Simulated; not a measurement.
The input:

```
crystal:
  lattice:
    - [-2.0715335178, 2.0715335178, 3.2758407568]
    - [2.0715335178, -2.0715335178, 3.2758407568]
    - [2.0715335178, 2.0715335178, -3.2758407568]
  atoms:
    - { symbol: Hf, position: [0.0, 0.0, 0.0] }
    - { symbol: Mn, position: [0.5, 0.5, 0.0], spin: 2.93 }
    - { symbol: "N", position: [0.5, 0.0, 0.5], spin: 0.11 }
    - { symbol: "N", position: [0.0, 0.5, 0.5], spin: 0.11 }
basis:
  ecutwfc: 420
kpoints:
  mp_grid: { grid: [16, 16, 16] }
  band_path:
    path:
      - [[0.0, 0.0, 0.0], [0.0, 0.0, 0.5], [0.25, 0.25, 0.25], [0.0, 0.5, 0.0], [0.0, 0.0, 0.0], [0.5, 0.5, -0.5], [0.349972, 0.650028, -0.349972]]
      - [[-0.349972, 0.349972, 0.349972], [0.0, 0.0, 0.0]]
      - [[0.0, 0.0, 0.5], [-0.199944, 0.199944, 0.5]]
      - [[0.5, 0.5, -0.199944], [0.5, 0.5, -0.5]]
    npoints: 14
hamiltonian:
  xc: pbe
scf:
  occupations: { method: gaussian, width: 0.1 }
  n_extra_bands: 10
output:
  forces: true
  stress: true
  eigenvalues: true
  populations: true
  dos: { projected: true, de: 0.02, nscf_kmesh: { grid: [20, 20, 20] } }
  bader: true
  write_density: true
  write_potential: true
  elf: true
  volumetric_format: npy
magnetization:
  spin_polarized: true
checkpoint:
  read: start.run
  write: ck
  compress: false
  write_wavefunctions: false
  write_every: 100000
```

Launched with:
```bash
dft run input.yaml --threads 1 --pin off --max-ram 2560MiB --backend cpu --events-out ev --progress --plain --runs-dir out
```

What will the band structure and density of states look like? The path is Γ–X–P–N–Γ–M–S|S0–Γ|X–R|G–M.

A metal: 1 spin-up and 4 spin-down bands cross the Fermi level along this path. At M the nearest levels lie 0.11 eV below and 1.03 eV above the Fermi level. The density of states at the Fermi level is about 1.6 per eV and cell (mean within 0.25 eV), or 0.4 per atom. By projected weight, the states within 0.3 eV of the Fermi level are Mn (55 %), N (30 %) and Hf (15 %).

The structure is an invented one, so it need not be a known or stable phase. Spin-orbit coupling is left out, which matters for Hf.

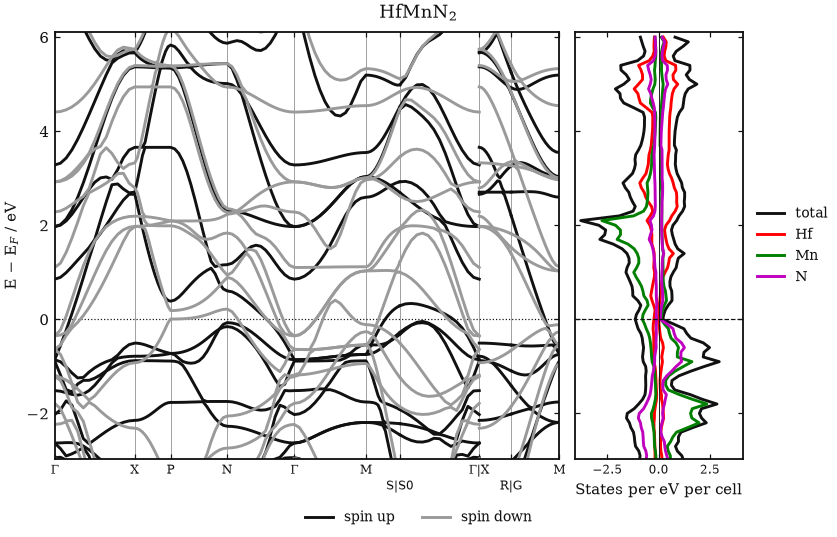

Band structure and density of states. Energies are counted from the Fermi level. The partial curves are projected on Löwdin-orthogonalised atomic shells. Spin-down states are drawn negative.

Time and hardware: the run behind this (4 atoms in its input, 2 SCF iterations) needed 3.7 min of wall time on one thread of Intel Xeon Platinum 8259CL (Skylake/Cascade Lake), with a peak memory of 1.3 GiB. The host was shared with other jobs. The program was a development build.
